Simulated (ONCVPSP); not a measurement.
**Ir: generating and testing an ONCV potential**

Aim: build the potential from the settings below, then test how well it stands in for the atom: other configurations, scattering, ghost states and the plane-wave cutoff that it needs.

Program: ONCVPSP 4.0.1. Reference atom: PBE, scalar-relativistic, spherical and spin-unpolarised. All values are calculated.

## Step 1: The atom and the settings

Typed settings, in words:

```json
{
  "element": "iridium (Ir, Z = 77)",
  "type": "optimised norm-conserving Vanderbilt (ONCV)",
  "frozen core": "[Kr] 4d10",
  "valence charge": "31",
  "reference configuration": "4f14 5s2 5p6 5d7 6s1.5 (charge +0.5)",
  "partial waves": "5s+6s: rc 1.65 bohr, ncon 5, nbas 9, qcut 8.5 1/bohr, 2 projectors; 5p: rc 1.80 bohr, ncon 5, nbas 9, qcut 7.6 1/bohr, 2 projectors, debl 2.7 Ha; 5d: rc 1.55 bohr, ncon 4, nbas 9, qcut 5.3 1/bohr, 3 projectors, debl 2.8 Ha; 4f: rc 0.80 bohr, ncon 3, nbas 7, qcut 17.6 1/bohr, 2 projectors, debl 3.1 Ha",
  "local potential": "polynomial inside 0.60 bohr (lpopt 5, dvloc0 0 Ha)",
  "core correction": "Teter function fitted to the true core (icmod 2), fcfact 0.6"
}
```

An earlier all-electron run gives the scale for the radii.

All-electron outer shells of the reference configuration (PBE, scalar-relativistic, ld1.x):

| shell | level (eV) | outermost node (bohr) | outermost maximum (bohr) |
| --- | --- | --- | --- |
| 4d | -294.99 | 0.21 | 0.42 |
| 5s | -102.00 | 0.50 | 0.89 |
| 4f | -66.19 | – | 0.39 |
| 5p | -58.73 | 0.54 | 1.01 |
| 5d | -11.11 | 0.59 | 1.29 |
| 6s | -9.85 | 1.17 | 2.35 |
| 6p | -4.07 | 1.39 | 3.22 |

## Step 2: Generating the potential

Input file Ir.dat:

```
# ATOM AND REFERENCE CONFIGURATION
# atsym  z   nc   nv     iexc    psfile
  Ir 77.00    9    5        4      upf
#
#   n    l    f
    1    0    2.00
    2    0    2.00
    2    1    6.00
    3    0    2.00
    3    1    6.00
    3    2   10.00
    4    0    2.00
    4    1    6.00
    4    2   10.00
    4    3   14.00
    5    0    2.00
    5    1    6.00
    5    2    7.00
    6    0    1.50
#
# PSEUDOPOTENTIAL AND OPTIMIZATION
# lmax
    3
#
#   l,   rc,      ep,       ncon, nbas, qcut
    0    1.65    0.00    5    9    8.50
    1    1.80    0.00    5    9    7.60
    2    1.55    0.00    4    9    5.30
    3    0.80    0.00    3    7   17.60
#
# LOCAL POTENTIAL
# lloc, lpopt,  rc(5),   dvloc0
    4    5    0.60    0.00
#
# VANDERBILT-KLEINMAN-BYLANDER PROJECTORs
# l, nproj, debl
    0    2    2.90
    1    2    2.70
    2    3    2.80
    3    2    3.10
#
# MODEL CORE CHARGE
# icmod, fcfact, rcfact
    2    0.60    0.95
#
# LOG DERIVATIVE ANALYSIS
# epsh1, epsh2, depsh
   -5.00    5.00    0.04
#
# OUTPUT GRID
# rlmax, drl
    6.00    0.01
#
# TEST CONFIGURATIONS
# ncnf
    4
# nvcnf
#   n    l    f
    5
    4    3   14.00
    5    0    2.00
    5    1    6.00
    5    2    7.00
    6    0    2.00
#
    5
    4    3   14.00
    5    0    2.00
    5    1    6.00
    5    2    7.00
    6    0    1.00
#
    5
    4    3   14.00
    5    0    2.00
    5    1    6.00
    5    2    7.00
    6    0    0.00
#
    6
    4    3   14.00
    5    0    2.00
    5    1    6.00
    5    2    7.00
    6    0    0.00
    6    1    2.00
#
```

Launch:

```
$ oncvpsp.x < Ir.dat > Ir.out
```

What the program wrote to Ir.out (without the consistency checks and plot data):

```text
ONCVPSP  (Optimized Norm-Conservinng Vanderbilt PSeudopotential)
scalar-relativistic version 4.0.1

#   n    l    f        energy (Ha)
    1    0    2.00    -2.7981958E+03
    2    0    2.00    -4.8961254E+02
    2    1    6.00    -4.2530834E+02
    3    0    2.00    -1.1462973E+02
    3    1    6.00    -9.5830483E+01
    3    2   10.00    -7.5157111E+01
    4    0    2.00    -2.4570338E+01
    4    1    6.00    -1.8406104E+01
    4    2   10.00    -1.0840524E+01
    4    3   14.00    -2.4324622E+00
    5    0    2.00    -3.7483626E+00
    5    1    6.00    -2.1582199E+00
    5    2    7.00    -4.0815441E-01
    6    0    1.50    -3.6201143E-01

Reference configufation results
  iterations    25
  all-electron total energy (Ha)   -1.78274013D+04

Begin loop to  construct optimized pseudo wave functions
and semi-local pseudopoentials for all angular momenta

Calculating optimized projector #   1

 for l=   0

    Fraction of norm inside rc  0.967754
    Optimizing pswf for qcut=   8.50 a_B^-1,  ecut=  36.15 Ha
    Residual kinetic energy error=  5.02D-06 Ha

    Energy error per electron        Cutoff
         Ha          eV             Ha
         0.01000     0.27211       21.75
         0.00100     0.02721       27.07
         0.00010     0.00272       31.24
         0.00001     0.00027       35.01

Calculating optimized projector #   2

 for l=   0

    Fraction of norm inside rc  0.087160
    Optimizing pswf for qcut=   8.50 a_B^-1,  ecut=  36.15 Ha
    Residual kinetic energy error=  3.12D-06 Ha

    Energy error per electron        Cutoff
         Ha          eV             Ha
         0.01000     0.27211       18.22
         0.00100     0.02721       24.93
         0.00010     0.00272       30.07
         0.00001     0.00027       34.18

   Wellstate for l =  1  n =  7
     eigenvalue =   0.5418
     asymptotic potential =   1.0418
     half-point radius =  5.4666

Calculating optimized projector #   1

 for l=   1

    Fraction of norm inside rc  0.942242
    Optimizing pswf for qcut=   7.61 a_B^-1,  ecut=  28.96 Ha
    Residual kinetic energy error=  1.12D-05 Ha

    Energy error per electron        Cutoff
         Ha          eV             Ha
         0.01000     0.27211       10.24
         0.00100     0.02721       16.11
         0.00010     0.00272       24.31
         0.00001     0.00027       31.14

Calculating optimized projector #   2

 for l=   1

    Fraction of norm inside rc  0.058068
    Optimizing pswf for qcut=   7.61 a_B^-1,  ecut=  28.96 Ha
    Residual kinetic energy error=  8.25D-06 Ha

    Energy error per electron        Cutoff
         Ha          eV             Ha
         0.01000     0.27211        8.49
         0.00100     0.02721       11.74
         0.00010     0.00272       23.09
         0.00001     0.00027       28.86

   Wellstate for l =  2  n =  7
     eigenvalue =   2.3918
     asymptotic potential =   2.8918
     half-point radius =  3.4453

   Wellstate for l =  2  n =  8
     eigenvalue =   5.1918
     asymptotic potential =   5.6918
     half-point radius =  3.1973

Calculating optimized projector #   1

 for l=   2

    Fraction of norm inside rc  0.499717
    Optimizing pswf for qcut=   5.29 a_B^-1,  ecut=  14.01 Ha
    Residual kinetic energy error=  6.15D-03 Ha

    Energy error per electron        Cutoff
         Ha          eV             Ha
         0.01000     0.27211       13.19
         0.00100     0.02721       27.00
         0.00010     0.00272      112.69
         0.00001     0.00027      130.66

Calculating optimized projector #   2

 for l=   2

    Fraction of norm inside rc  0.081399
    Optimizing pswf for qcut=   5.29 a_B^-1,  ecut=  14.01 Ha
    Residual kinetic energy error=  9.28D-03 Ha

    Energy error per electron        Cutoff
         Ha          eV             Ha
         0.01000     0.27211       13.81
         0.00100     0.02721       18.31
         0.00010     0.00272       40.93
         0.00001     0.00027      113.89

Calculating optimized projector #   3

 for l=   2

    Fraction of norm inside rc  0.069899
    Optimizing pswf for qcut=   5.29 a_B^-1,  ecut=  14.01 Ha
    Residual kinetic energy error=  2.66D-02 Ha

    Energy error per electron        Cutoff
         Ha          eV             Ha
         0.01000     0.27211       15.67
         0.00100     0.02721       20.51
         0.00010     0.00272       38.15
         0.00001     0.00027       85.89

   Wellstate for l =  3  n =  5
     eigenvalue =   0.6675
     asymptotic potential =   1.1675
     half-point radius =  4.2326

Calculating optimized projector #   1

 for l=   3

    Fraction of norm inside rc  0.865130
    Optimizing pswf for qcut=  17.59 a_B^-1,  ecut= 154.66 Ha
    Residual kinetic energy error=  2.02D-03 Ha

    Energy error per electron        Cutoff
         Ha          eV             Ha
         0.01000     0.27211      141.21
         0.00100     0.02721      231.89
         0.00010     0.00272      574.38

Calculating optimized projector #   2

 for l=   3

    Fraction of norm inside rc  0.006946
    Optimizing pswf for qcut=  17.59 a_B^-1,  ecut= 154.66 Ha
    Residual kinetic energy error=  7.88D-05 Ha

    Energy error per electron        Cutoff
         Ha          eV             Ha
         0.01000     0.27211      106.47
         0.00100     0.02721      132.85
         0.00010     0.00272      152.60
         0.00001     0.00027      267.22

Construct Vanderbilt / Kleinmman-Bylander projectors

B matrix Hermiticity error, ll=   0
   1   2    5.7237E-04

  Orthonormal projector coefficients  3.4835E+01  2.2950E+00

B matrix Hermiticity error, ll=   1
   1   2   -3.0971E-04

  Orthonormal projector coefficients  2.5788E+01  1.5698E+00

B matrix Hermiticity error, ll=   2
   1   2   -3.2765E-04
   1   3    5.6154E-04
   2   3    2.0103E-04

  Orthonormal projector coefficients  2.2501E+01  6.7545E+00  2.4826E+00

B matrix Hermiticity error, ll=   3
   1   2    4.4135E-04

  Orthonormal projector coefficients -2.4542E+01 -1.1879E+01

Model core correction analysis
  based on d2Exc/dn_idn_j

d2excae - all-electron derivatives

   -2.847584D-02   -1.124577D-02   -7.696126D-03   -2.951957D-03
   -9.368785D-04
   -1.124565D-02   -2.968662D-02   -2.564382D-02   -1.258100D-02
   -1.779456D-03
   -7.696059D-03   -2.564386D-02   -2.528552D-02   -1.593762D-02
   -2.649547D-03
   -2.951943D-03   -1.258105D-02   -1.593764D-02   -1.820135D-02
   -1.144831D-02
   -9.368729D-04   -1.779358D-03   -2.649193D-03   -1.144696D-02
   -2.615896D-02

d2excps - pseudofunction derivatives with no core correction

   -5.197141D-02   -1.724695D-02   -1.176084D-02   -3.070454D-03
   -1.558313D-03
   -1.724691D-02   -2.981028D-02   -2.579323D-02   -1.326034D-02
   -1.817752D-03
   -1.176085D-02   -2.579332D-02   -2.470632D-02   -1.612389D-02
   -2.767107D-03
   -3.070449D-03   -1.326041D-02   -1.612390D-02   -1.859912D-02
   -1.148421D-02
   -1.558323D-03   -1.817660D-03   -2.766754D-03   -1.148287D-02
   -2.616263D-02

rms 2nd derivative error    5.136128E-03

amplitude prefactor, scale prefactor
    4.5371    1.4022

d2excps - pseudofunction derivatives with core correction

   -3.273506D-02   -1.328258D-02   -9.388060D-03   -2.790665D-03
   -1.114673D-03
   -1.328249D-02   -2.747953D-02   -2.433366D-02   -1.302486D-02
   -1.576987D-03
   -9.388016D-03   -2.433371D-02   -2.381445D-02   -1.599969D-02
   -2.612252D-03
   -2.790654D-03   -1.302490D-02   -1.599969D-02   -1.860510D-02
   -1.145424D-02
   -1.114669D-03   -1.576884D-03   -2.611897D-03   -1.145289D-02
   -2.613844D-02

rms 2nd derivative error    1.317530E-03

Pseudoatom total energy -478.366217

Diagnostic tests using Vanderbilt-Kleinman-Bylander pseudopotentials
  1 or more projectors used as specified by nproj input data

   l    rcore       rmatch      e in        delta e   norm test  slope test

   0   1.6553017   1.7055602  -3.7483626   0.0000063   1.0002605   1.0002425
   0   1.6553017   1.7055602  -0.3620114   0.0000053   1.0000465   1.0000356

   1   1.8107015   1.8656783  -2.1582199   0.0000034   1.0002060   1.0002061
   1   1.8107015   1.8656783   0.5417801   0.0000286   1.0002476   1.0002476

   2   1.5591839   1.6065241  -0.4081544   0.0000061   1.0001085   1.0001388
   2   1.5591839   1.6065241   2.3918456   0.0000229   1.0004265   1.0004265
   2   1.5591839   1.6065241   5.1918456   0.0002111   1.0005162   1.0005162

   3   0.8026413   0.8270112  -2.4324622  -0.0008231   1.0004749   1.0003372
   3   0.8026413   0.8270112   0.6675378   0.0001287   1.0010470   1.0010470

 Testing for bound ghosts
   n   l    E NL Schr. Eq   E Basis Diag.   E Cutoff

       0                      -33.025071    128.26  WARNING - GHOST(-)
   1   0       -3.748356       -3.748349    128.26
   2   0       -0.362006       -0.328123    128.26

       1                       -8.521009    121.15  WARNING - GHOST(-)
   2   1       -2.158216       -2.158210    121.15

   3   2       -0.408148       -0.402720    227.75

   4   3       -2.433285       -2.431511    460.75

 Testing for highly-localized positive-energy ghosts
       l    <radius>/rc     E Basis Diag.   E Cutoff

       2        0.701097       13.639045    227.75  WARNING - GHOST(+)

Test configuration 0

   n   l     f        eae           eps        diff
   1   0  2.0000-2798.19580708
   2   0  2.0000 -489.61253949
   2   1  6.0000 -425.30834167
   3   0  2.0000 -114.62973000
   3   1  6.0000  -95.83048279
   3   2 10.0000  -75.15711082
   4   0  2.0000  -24.57033758
   4   1  6.0000  -18.40610433
   4   2 10.0000  -10.84052368
   4   3 14.0000   -2.43246224   -2.43328538   -8.23D-04
   5   0  2.0000   -3.74836260   -3.74835634    6.26D-06
   5   1  6.0000   -2.15821988   -2.15821647    3.41D-06
   5   2  7.0000   -0.40815441   -0.40814836    6.05D-06
   6   0  1.5000   -0.36201143   -0.36200616    5.28D-06

    Total energies and differences
      AE_ref= -1.78274013D+04  AE_tst= -1.78274013D+04  dif=  0.00D+00
      PS_ref= -4.78366217D+02  PS_tst= -4.78366217D+02  dif=  1.42D-11
      PSP excitation error= -1.42D-11

Test configuration 1

   n   l     f        eae           eps        diff
   1   0  2.0000-2798.04809588
   2   0  2.0000 -489.46589911
   2   1  6.0000 -425.16167727
   3   0  2.0000 -114.48286607
   3   1  6.0000  -95.68361679
   3   2 10.0000  -75.01033426
   4   0  2.0000  -24.42333224
   4   1  6.0000  -18.25911217
   4   2 10.0000  -10.69358011
   4   3 14.0000   -2.28550074   -2.28508870    4.12D-04
   5   0  2.0000   -3.60091853   -3.60062869    2.90D-04
   5   1  6.0000   -2.01014307   -2.01002750    1.16D-04
   5   2  7.0000   -0.26266829   -0.26268858   -2.03D-05
   6   0  2.0000   -0.23267220   -0.23264769    2.45D-05

    Total energies and differences
      AE_ref= -1.78274013D+04  AE_tst= -1.78275495D+04  dif= -1.48D-01
      PS_ref= -4.78366217D+02  PS_tst= -4.78514550D+02  dif= -1.48D-01
      PSP excitation error=  4.88D-05

Test configuration 2

   n   l     f        eae           eps        diff
   1   0  2.0000-2798.35470907
   2   0  2.0000 -489.77016094
   2   1  6.0000 -425.46599407
   3   0  2.0000 -114.78754322
   3   1  6.0000  -95.98829847
   3   2 10.0000  -75.31483082
   4   0  2.0000  -24.72827796
   4   1  6.0000  -18.56402584
   4   2 10.0000  -10.99838306
   4   3 14.0000   -2.59031417   -2.59255654   -2.24D-03
   5   0  2.0000   -3.90655020   -3.90688060   -3.30D-04
   5   1  6.0000   -2.31690693   -2.31704458   -1.38D-04
   5   2  7.0000   -0.56312981   -0.56309852    3.13D-05
   6   0  1.0000   -0.49856597   -0.49859459   -2.86D-05

    Total energies and differences
      AE_ref= -1.78274013D+04  AE_tst= -1.78271865D+04  dif=  2.15D-01
      PS_ref= -4.78366217D+02  PS_tst= -4.78151341D+02  dif=  2.15D-01
      PSP excitation error= -8.32D-05

Test configuration 3

   n   l     f        eae           eps        diff
   1   0  2.0000-2798.70196854
   2   0  2.0000 -490.11424978
   2   1  6.0000 -425.81016652
   3   0  2.0000 -115.13187023
   3   1  6.0000  -96.33263159
   3   2 10.0000  -75.65896240
   4   0  2.0000  -25.07279106
   4   1  6.0000  -18.90848291
   4   2 10.0000  -11.34267453
   4   3 14.0000   -2.93449682   -2.94007556   -5.58D-03
   5   0  2.0000   -4.25079574   -4.25195161   -1.16D-03
   5   1  6.0000   -2.66153524   -2.66204306   -5.08D-04
   5   2  7.0000   -0.89701874   -0.89694326    7.55D-05

    Total energies and differences
      AE_ref= -1.78274013D+04  AE_tst= -1.78265445D+04  dif=  8.57D-01
      PS_ref= -4.78366217D+02  PS_tst= -4.77509072D+02  dif=  8.57D-01
      PSP excitation error= -3.82D-04

Test configuration 4

   n   l     f        eae           eps        diff
   1   0  2.0000-2798.17957629
   2   0  2.0000 -489.59485053
   2   1  6.0000 -425.29057863
   3   0  2.0000 -114.61268147
   3   1  6.0000  -95.81342180
   3   2 10.0000  -75.13991969
   4   0  2.0000  -24.55361062
   4   1  6.0000  -18.38933061
   4   2 10.0000  -10.82364211
   4   3 14.0000   -2.41557884   -2.41839184   -2.81D-03
   5   0  2.0000   -3.73202168   -3.73235801   -3.36D-04
   5   1  6.0000   -2.14187823   -2.14192546   -4.72D-05
   5   2  7.0000   -0.38395129   -0.38389362    5.77D-05
   6   1  2.0000   -0.10381146   -0.10381780   -6.33D-06

    Total energies and differences
      AE_ref= -1.78274013D+04  AE_tst= -1.78271450D+04  dif=  2.56D-01
      PS_ref= -4.78366217D+02  PS_tst= -4.78109895D+02  dif=  2.56D-01
      PSP excitation error= -7.02D-05
```

It took 5.7 s on 1 thread of Intel Xeon 6975P-C, shared host.

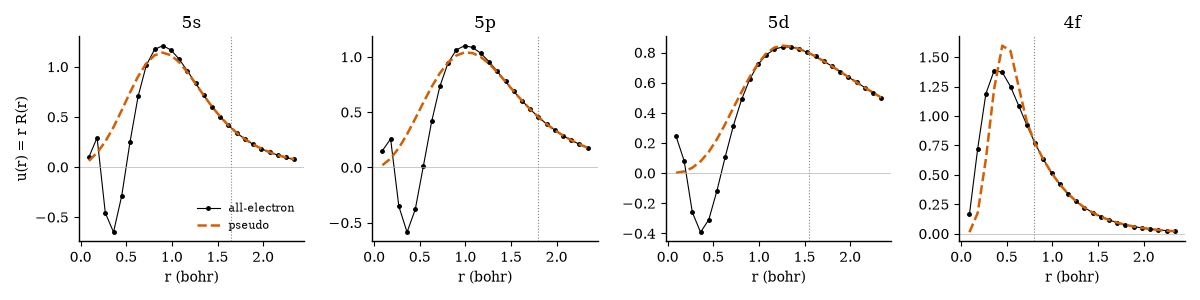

Bound waves of the atom and their pseudo partners (5s, 5p, 5d, 4f), with the matching radii dotted. The curves join 26 sampled radii, too few to resolve the innermost nodes.

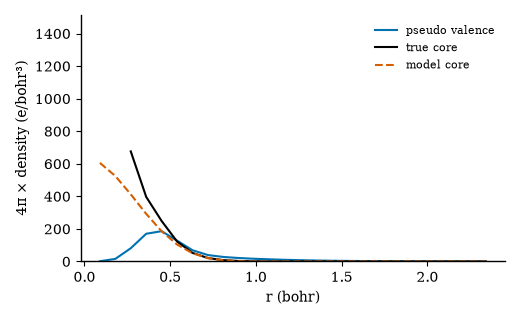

Valence density, true core and model core. The true core is left out near the nucleus, where the program caps it.

## Step 3: Transferability, from the output's test configurations

The tests as a table, with energies relative to 4f14 5s2 5p6 5d7 6s1.5.

```csv
valence configuration,charge,ΔE all-electron (eV),error AE − PS (meV)
4f14 5s2 5p6 5d7 6s2,0,-4.035,+1.3
4f14 5s2 5p6 5d7 6s1,+1,5.845,-2.3
4f14 5s2 5p6 5d7 6s0,+2,23.314,-10
4f14 5s2 5p6 5d7 6s0 6p2,0,6.973,-1.9
```

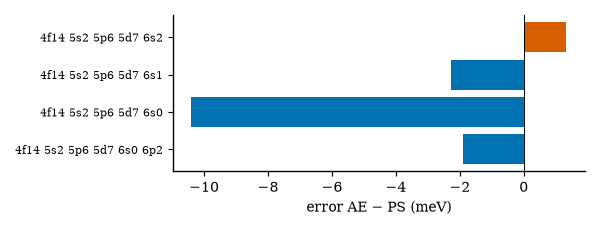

Error of the potential in each test configuration.

## Step 4: Scattering by logarithmic derivatives

Taken from the files of the generation run. The phase is arctan(r·R′/R) of the radial function R, unwrapped, with energies in Ha. A pole is an energy at which the radial function vanishes at the test radius. The pseudo phase is shifted by a multiple of π to meet the all-electron one at the reference energy. Levels narrower than the energy grid can be missing from the poles. The last column is the largest difference on the grid between −0.5 and +0.5 Ha.

| channel | radius (bohr) | reference (Ha) | poles AE | poles PS | window around the reference with phases within 0.05 rad (Ha) | largest difference near zero (rad) |
| --- | --- | --- | --- | --- | --- | --- |
| s | 1.68 | -0.36 | -3.42 | -3.42 | the whole range | 0.000 |
| p | 1.83 | -2.16 | -1.78 | -1.78 | the whole range | 0.000 |
| d | 1.58 | -0.41 | 1.65 | 1.65 | the whole range | 0.000 |
| f | 0.81 | -2.43 | -0.39 | -0.39 | the whole range | 0.000 |

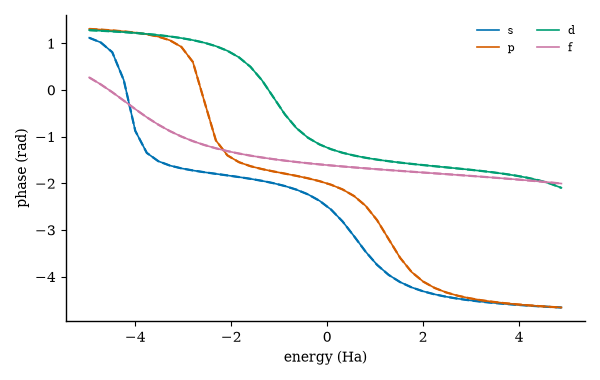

All-electron (solid) and pseudo (dashed) phases against energy.

## Step 5: Convergence and ghost test

Read off the output, the cutoffs (Ha) at which the residual kinetic energy of the hardest occupied pseudo-wave falls to 1 and 0.1 mHa per electron: 232 Ha and 574 Ha.

The program's own ghost test: GHOST(-) flagged for s at -898.7 eV, p at -231.9 eV; GHOST(+) flagged for d at 371.1 eV.

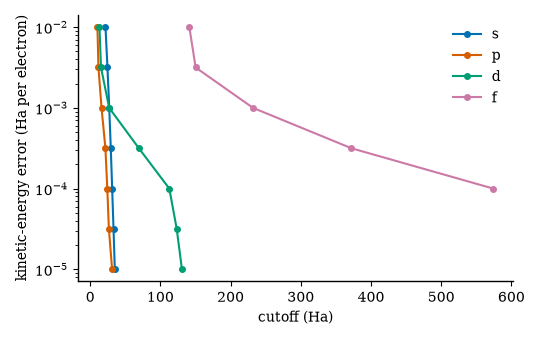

Convergence profile of the first projector's wave in each channel.

## Step 6: Results

| quantity | value |
| --- | --- |
| cutoffs for 1 and 0.1 mHa per electron, occupied waves | 232 Ha and 574 Ha |
| bound ghosts | s at -898.66 eV, p at -231.87 eV |
| GHOST(+) flags | d at 371 eV |
| largest miss of a reference level | 22 meV (4f) |
| largest test error (AE − PS) | -10 meV, for 4f14 5s2 5p6 5d7 6s0 |
| largest phase difference near zero energy, channels read | 0.000 rad |
| rms error of d²Exc/dn², without and with the model core | 5.14 and 1.32 mHa |

It has a bound ghost (s, p), a state that the atom doesn't have, and that rules the file out. By total energies transferability is good: the largest error is 10 meV on 23.3 eV, for 4f14 5s2 5p6 5d7 6s0. Atomic tests can pass in spite of a ghost, since they solve only for the levels asked. It counts as very hard, with 232 Ha needed at the looser tolerance. At the looser tolerance the 4f wave is the slowest; 5s needs 27 Ha. Near zero energy the phases of the channels with partial waves agree within 0.001 rad. The program also flags highly localised states, GHOST(+) (d).
